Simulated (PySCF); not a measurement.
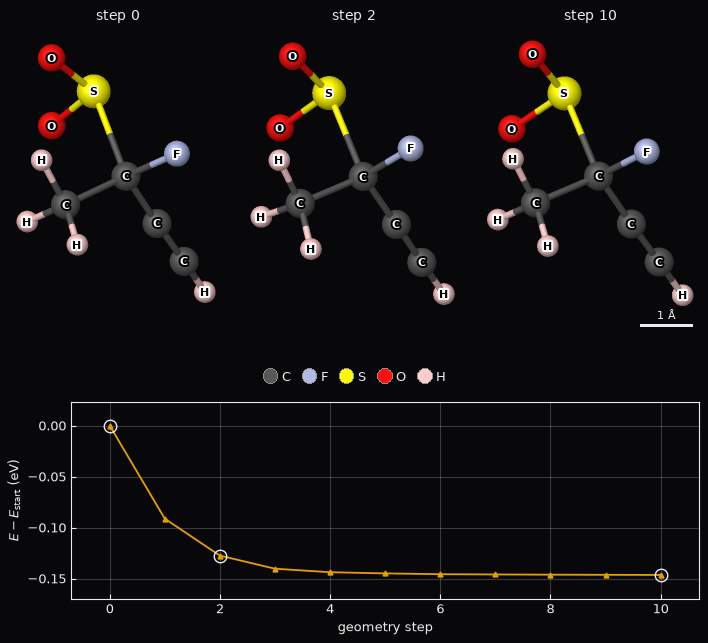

Frames of a relaxation of C4H4FO2S (charge −1), marked on the history of the run. Style: ball-and-stick. Shown from a free direction.

The start comes from GFN2-xTB. Its atoms were then displaced at random by about 0.01 Å.

These are results of PySCF, PBE0-D3(BJ)/def2-SVP geometry optimisation, gas phase, not measurements. 

What happens along the run?

After 10 geometry steps the energy has fallen by 0.146 eV. The atom that moves furthest after the best rigid fit is an O atom (0.28 Å). By element the largest moves are O 0.28 Å, H 0.13 Å, C 0.07 Å, F 0.07 Å, S 0.05 Å. Near-neighbour distances that change, for instance: C–H 1.068 → 1.102 Å, O–S 1.477 → 1.508 Å, C–F 1.419 → 1.389 Å, C–S 2.028 → 2.001 Å. Bond angles that change, for instance: C–C–H 174.3° → 178.3°, C–C–S 107.8° → 104.3°, C–C–H 115.1° → 112.2°. From step 0 to 2: an O atom moves most (0.17 Å), energy −0.128 eV. From step 2 to 10: an O atom moves most (0.12 Å), energy −0.019 eV.

```
step  E − E(0), eV
   0        0.0000
   1       -0.0913
   2       -0.1275
   3       -0.1403
   4       -0.1438
   5       -0.1449
   6       -0.1457
   7       -0.1460
   8       -0.1462
   9       -0.1463
  10       -0.1464
```

Limits of the set-up: the basis has no diffuse functions, which an anion needs.

The PBE0-D3(BJ)/def2-SVP geometry optimisation behind this (12 atoms in its input) took 99 s of wall time on one thread of Arm Neoverse V1, with a peak memory of 0.53 GiB. The host was shared with other jobs, which can slow a run.
